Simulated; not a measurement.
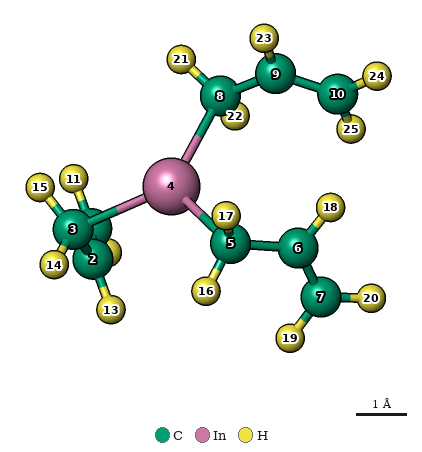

Starting structure of C9H15In. A ball-and-stick model, seen at a tilt.

The start comes from GFN2-xTB.

Theory: RKS PBE0-D4/def2-TZVP.

Input
```yaml
crystal:
  periodic: [false, false, false]
  atoms:
    - {symbol: C, position_ang: [-0.870130, -3.407360, -1.428830]}
    - {symbol: C, position_ang: [-0.144040, -2.465870, -2.031570]}
    - {symbol: C, position_ang: [1.214980, -2.100820, -1.658540]}
    - {symbol: In, position_ang: [0.975950, -0.307780, -0.138330]}
    - {symbol: C, position_ang: [1.227540, 1.919520, -0.816490]}
    - {symbol: C, position_ang: [0.020020, 2.608710, -0.378080]}
    - {symbol: C, position_ang: [-1.091820, 2.720680, -1.102970]}
    - {symbol: C, position_ang: [0.062240, -0.767130, 1.964850]}
    - {symbol: C, position_ang: [0.140050, 0.437840, 2.777010]}
    - {symbol: C, position_ang: [-0.819640, 1.358850, 2.862940]}
    - {symbol: H, position_ang: [-0.461850, -3.999750, -0.624090]}
    - {symbol: H, position_ang: [-1.876600, -3.634670, -1.736370]}
    - {symbol: H, position_ang: [-0.587340, -1.897960, -2.845280]}
    - {symbol: H, position_ang: [1.810450, -1.718370, -2.485740]}
    - {symbol: H, position_ang: [1.737620, -2.886660, -1.115340]}
    - {symbol: H, position_ang: [1.324180, 1.866350, -1.901460]}
    - {symbol: H, position_ang: [2.137020, 2.303080, -0.357820]}
    - {symbol: H, position_ang: [0.043730, 3.027640, 0.622290]}
    - {symbol: H, position_ang: [-1.155550, 2.312350, -2.101340]}
    - {symbol: H, position_ang: [-1.962180, 3.236790, -0.735830]}
    - {symbol: H, position_ang: [0.636810, -1.603800, 2.359660]}
    - {symbol: H, position_ang: [-0.957760, -1.068480, 1.730610]}
    - {symbol: H, position_ang: [1.063560, 0.585200, 3.330100]}
    - {symbol: H, position_ang: [-0.715030, 2.235750, 3.479060]}
    - {symbol: H, position_ang: [-1.752200, 1.245900, 2.331560]}
basis:
  gaussian: {orbitals: def2-TZVP}
hamiltonian: {xc: pbe0, dispersion: d4}
relax: {f_tol: 0.005, max_steps: 150}
```

Launched with:
```bash
dft run in.yaml --threads 4 --pin off --events-out ev --progress --plain --max-ram 46080MiB --backend cuda --devices 0, --max-vram 37GiB
```

> Predict the outcome.

Over 40 accepted moves (41 points after the start) the energy falls by 37.2 kJ/mol. Largest force component: 1.1 eV/Å at the start, 0.0026 eV/Å at the end. The line search rejected the trial step at point 33 of the run, counted from 0. The forces were under the threshold at step 36 (counted from 0), but the run went on from there. The largest move after the best rigid fit is that of H20, 1.26 Å. By element the largest moves are H 1.26 Å, C 0.94 Å, In 0.14 Å. Some distances before and after: In4–C7 3.792 → 3.080 Å, In4–C6 3.079 → 2.605 Å, C3–In4 2.363 → 2.190 Å, In4–C8 2.339 → 2.186 Å. Among the angles between lasting bonds that change: In4–C5–C6 105.9° → 87.9°, In4–C5–H17 107.6° → 116.3°, C3–In4–C8 118.0° → 123.5°. Among other motions, groups turn about In4–C5 by about 30°, C3–In4 by about 25°. The run took about 80 s of wall time on a shared GPU.

Step by step:

| step | E − E(0), kJ/mol | largest force component, eV/Å | note |
| --- | --- | --- | --- |
| 0 | 0.00 | 1.1200 |  |
| 1 | -26.77 | 0.3096 |  |
| 2 | -30.67 | 0.1624 |  |
| 3 | -31.82 | 0.0791 |  |
| 4 | -32.53 | 0.0791 |  |
| 5 | -33.03 | 0.1104 |  |
| 6 | -33.45 | 0.1468 |  |
| 7 | -33.80 | 0.1450 |  |
| 8 | -34.19 | 0.1467 |  |
| 9 | -34.49 | 0.1692 |  |
| 10 | -34.70 | 0.1924 |  |
| 12 | -35.45 | 0.1350 |  |
| 13 | -35.70 | 0.1531 |  |
| 15 | -36.20 | 0.0256 |  |
| 17 | -36.40 | 0.0622 |  |
| 18 | -36.48 | 0.0751 |  |
| 20 | -36.70 | 0.0497 |  |
| 21 | -36.74 | 0.0747 |  |
| 23 | -36.86 | 0.0437 |  |
| 25 | -36.94 | 0.0144 |  |
| 26 | -36.99 | 0.0527 |  |
| 28 | -37.06 | 0.0121 |  |
| 30 | -37.11 | 0.0308 |  |
| 31 | -37.15 | 0.0344 |  |
| 33 | -37.15 | 0.0496 | rejected |
| 34 | -37.17 | 0.0177 |  |
| 36 | -37.19 | 0.0046 |  |
| 38 | -37.21 | 0.0152 |  |
| 39 | -37.21 | 0.0117 |  |
| 41 | -37.22 | 0.0026 |  |

Final geometry:

```xyz
25

C    -0.8829   -3.3556   -1.4097
C    -0.5261   -2.1460   -1.8370
C     0.8254   -1.5566   -1.7686
In    0.9495   -0.1848   -0.0666
C     1.5499    1.8921   -0.4994
C     0.1235    2.2433   -0.5245
C    -0.7505    1.9445   -1.5034
C     0.1342   -0.6401    1.9102
C     0.1513    0.5569    2.7700
C    -0.8809    1.3586    3.0273
H    -0.1598   -4.0434   -0.9812
H    -1.9083   -3.6975   -1.4763
H    -1.3002   -1.5022   -2.2539
H     1.0703   -0.9707   -2.6563
H     1.5975   -2.3161   -1.6231
H     2.0467    1.9242   -1.4676
H     2.1243    2.3980    0.2704
H    -0.2767    2.6667    0.3959
H    -0.4256    1.5193   -2.4490
H    -1.8032    2.1752   -1.4022
H     0.7425   -1.4511    2.3174
H    -0.8751   -1.0213    1.7398
H     1.1154    0.8137    3.2081
H    -0.7722    2.2334    3.6568
H    -1.8690    1.1593    2.6229
```

After the run, drawn alike:

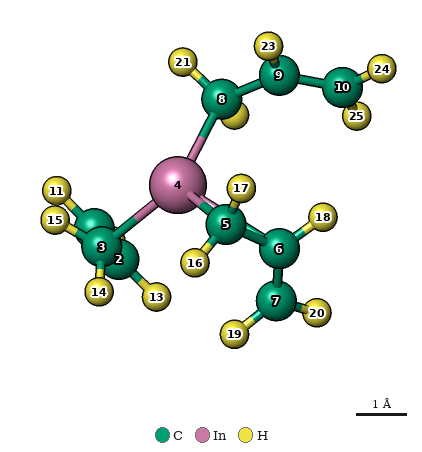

Hardware: one NVIDIA H100 GPU, with 4 threads of AMD EPYC 7R13. The host and GPU were shared, and the program was a development build.
